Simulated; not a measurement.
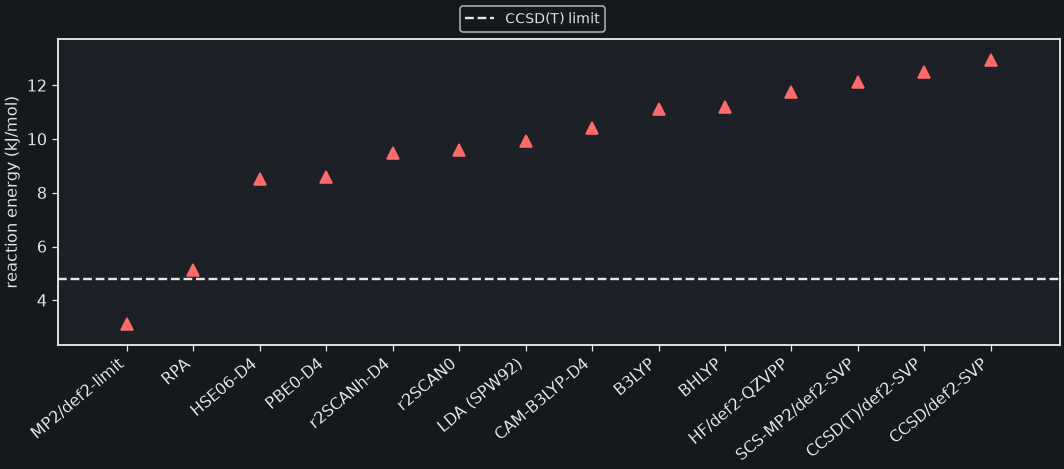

Electronic reaction energy of CH₃BClFS (CSB(F)Cl) + CH₄Se (C[SeH]) → CH₃BClFSe (C[Se]B(F)Cl) + CH₄S (CS) (SMILES in brackets) at several levels (functionals in def2-TZVPP unless a basis is named), isolated molecules at PBE0-D4 triple-zeta geometries, minima by their frequencies, no zero-point or thermal terms. The line is frozen-core CCSD(T) at the basis limit (MP2 extrapolated from triple and quadruple zeta, plus CCSD(T) less MP2 in a smaller set). RPA holds a correlation term that converges slowly with the basis, so part of the distance to the limit is basis error. No dispersion term is added to r2SCAN0, B3LYP and BHLYP. The distance of SCS-MP2/def2-SVP, CCSD(T)/def2-SVP and CCSD/def2-SVP to the limit includes basis error.

Question: Which level comes closest to the line (CCSD(T) limit), and which misses most?

Answer: Closest RPA (5.1 kJ/mol), against 4.8 kJ/mol; farthest CCSD/def2-SVP (12.9 kJ/mol).

Question: What range do the values span, the line included?

Answer: From 3.1 kJ/mol (MP2/def2-limit) to 12.9 kJ/mol (CCSD/def2-SVP).

Note: no scalar relativity up to krypton; outer-core shells are correlated without core-valence functions, which makes the correlated values less sure; one conformer of each flexible molecule.
